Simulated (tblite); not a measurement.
**Run report: HfH$_{3}$S$_{3}$ (charge −1), frequency calculation**

System: HfH$_{3}$S$_{3}$, charge −1.
Method: GFN2-xTB harmonic vibrations, gas phase (tblite 0.8.0).

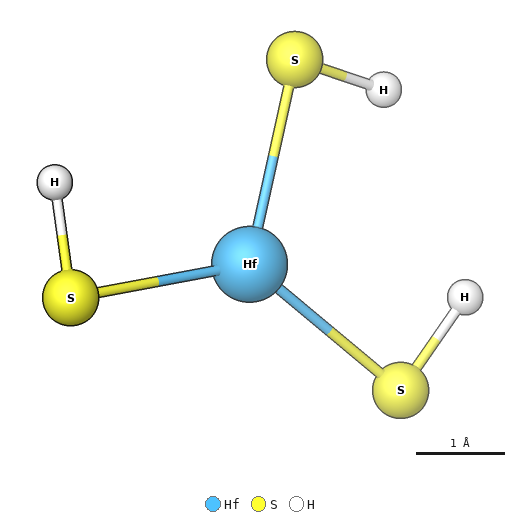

*The structure (ball-and-stick view, seen at a tilt). Sticks mark near contacts.*

Input
```
{"job": {"kind": "ir", "xc": "GFN2-xTB", "basis": "xTB"}, "charge": -1, "multiplicity": 1}
Hf     0.381118    -0.129986     0.382735
S     -1.463774     1.070607    -0.654907
S      1.064230     0.692165     2.548812
S      1.112750    -1.937423    -1.062098
H     -1.541055     0.181779    -1.632765
H      0.128489     1.624514     2.447188
H      0.318242    -1.501655    -2.028966
```

The first line tells a small driver script what to run in tblite; the rest is the geometry in Å.

Machine: 1 CPU thread, shared host.

Launched with:
```bash
OMP_NUM_THREADS=1 python <driver script> task.json out
```

Output
```
mode    cm-1     km/mol
  1      49.0      7.61
  2      56.8     15.41
  3      58.3     12.81
  4      86.1      1.39
  5     177.5     90.99
  6     179.5     11.39
  7     249.9      3.51
  8     274.3     44.90
  9     304.4     75.65
 10     483.4     57.82
 11     524.8     33.19
 12     537.6     37.48
 13    2448.3     53.38
 14    2456.9    218.63
 15    2466.9    193.20
```

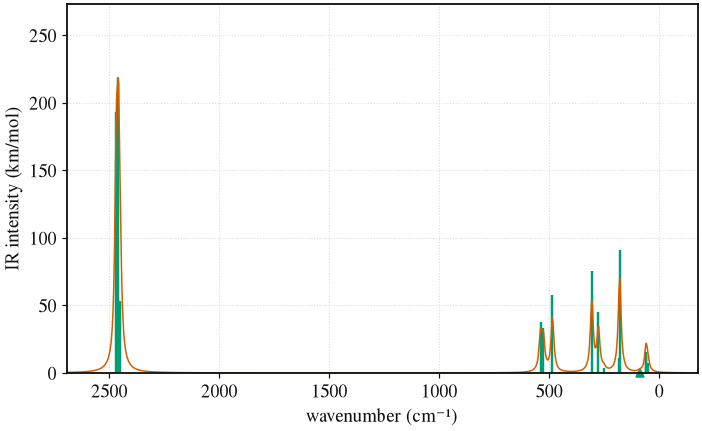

*Harmonic infrared spectrum, unscaled: sticks (degenerate modes added up, dark ones marked on the axis) with a Lorentzian envelope of 16 cm⁻¹ full width, scaled to the tallest stick.*

15 modes from 49 to 2467 cm⁻¹, none imaginary. The strongest line is at 2457 cm⁻¹ (219 km/mol). All modes, in cm⁻¹ (km/mol): 49 (7.6), 57 (15.4), 58 (12.8), 86 (1.4), 178 (91), 180 (11.4), 250 (3.5), 274 (45), 304 (76), 483 (58), 525 (33), 538 (37), 2448 (53), 2457 (219), 2467 (193).

Summary

| quantity | value |
| --- | --- |
| outcome | converged |
| peak memory | 0.18 GiB |

The GFN2-xTB harmonic vibrations run behind this (7 atoms in its input) needed 0.23 s on one thread of Intel Xeon 6975P-C. The machine was shared with other jobs.
